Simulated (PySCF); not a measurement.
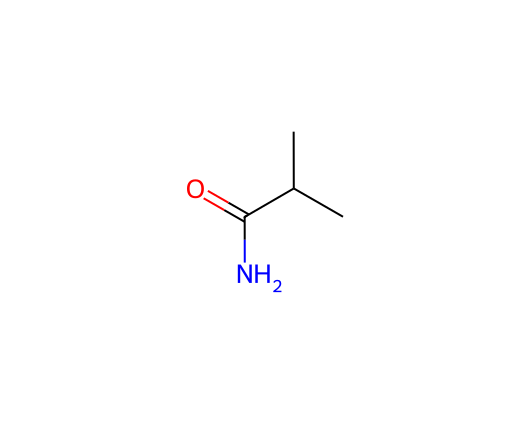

The picture comes from a calculation with PySCF.

Question: Transcribe the drawing into SMILES.

Answer: CC(C)C(N)=O

Question: Give the formula, hydrogens included.

Answer: C4H9NO.

Question: An optimisation with PBE0-D3(BJ)/def2-SVP gave a structure of which point group?

Answer: C1. Other conformers may differ.

Cost: the PBE0-D3(BJ)/def2-SVP geometry optimisation behind this (15 atoms in its input) took 69 s (wall time) on one thread (processor not recorded).
